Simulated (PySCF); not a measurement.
# C2H6OSSi: what the fields show

```xyz
11

C    -0.6130    0.7709   -0.5287
C    -1.1956   -0.3782    0.2805
S     0.0285   -1.7323    0.3253
Si    1.6338   -0.3089    0.2153
O     0.7267    0.9824   -0.1791
H    -0.6732    0.5449   -1.5994
H    -1.1607    1.6972   -0.3306
H    -2.1103   -0.7626   -0.1636
H    -1.3848   -0.0734    1.3093
H     2.5215   -0.7070   -0.8614
H     2.2327   -0.0302    1.5065
```

Geometry: GFN2-xTB.

Computed with PySCF, PBE0/pcSseg-1, SCF density, gas phase, non-relativistic.

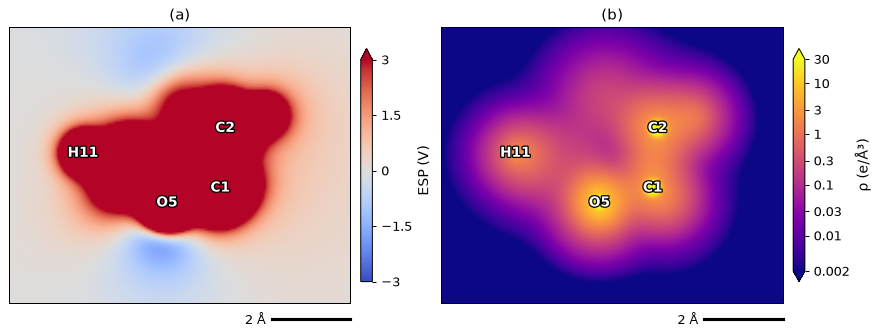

Figure 1. (a) molecular electrostatic potential; (b) electron density on the plane of atoms C2, C1 and O5.

### Interpret the plot.

Atoms in the plane: C, O and H.
C–O (1.40 Å): ρ at the midpoint is about 2.1 e/Å³, with its minimum of 1.8 e/Å³ about 0.5 Å from C.
C–C (1.52 Å): ρ at the midpoint is about 1.7 e/Å³.
In this plane, outside the dense part of the molecule, the potential is most negative (−1.6 V) near O5.

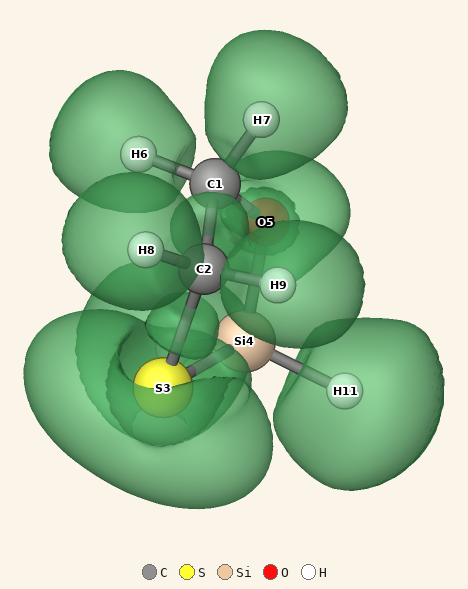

Figure 2. Isosurface of the ELF at 0.75 (green), seen at an oblique angle. Core shells and regions of very low density are left out.

### Where are the electrons localised?

The surface consists of one region between bonded C–C atoms (shared pairs), one region between bonded C–S atoms (shared pairs), six regions around hydrogen nuclei, one region on O in which the atom's valence shell and bonds are merged and one region on S in which the atom's valence shell and bonds are merged.


C–O (1.40 Å): the ELF peaks at about 0.90 between the atoms, as expected for a shared but strongly polarised pair. C–C (1.52 Å): the ELF peaks at about 0.95 between the atoms: a shared electron pair.

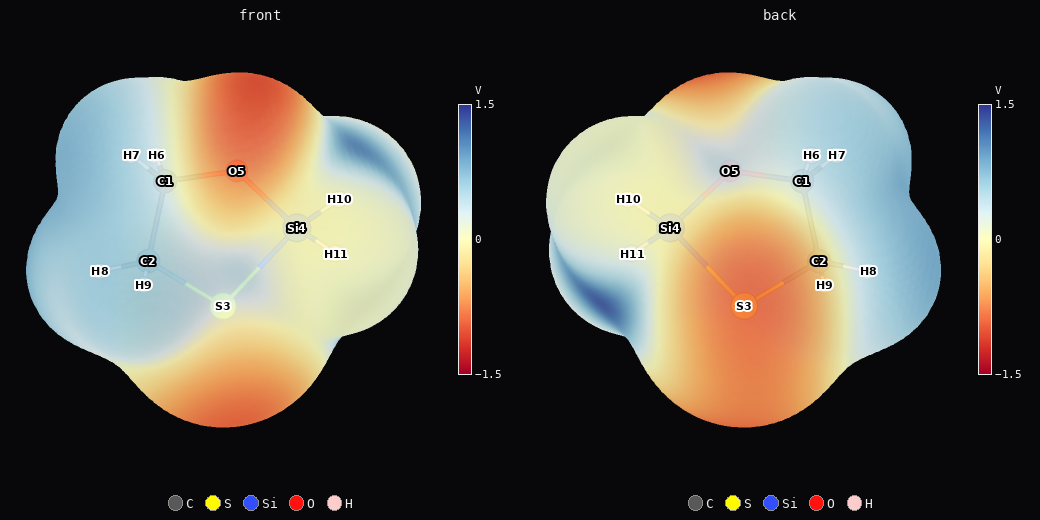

Figure 3. The electrostatic potential painted on the density surface at 0.001 e/bohr³, seen from the front and from behind; red is negative and blue positive.

### Where is the surface potential most negative and most positive?

The most negative region (about −1.0 V) lies over O5, the most positive (about +1.2 V) over Si4. O5 is a likely acceptor of a hydrogen bond.

The PBE0/pcSseg-1 NMR shielding run behind this (11 atoms in its input) needed 16 s on one thread of Arm Neoverse V1, with a peak memory of 0.6 GiB. The host was shared with other jobs.
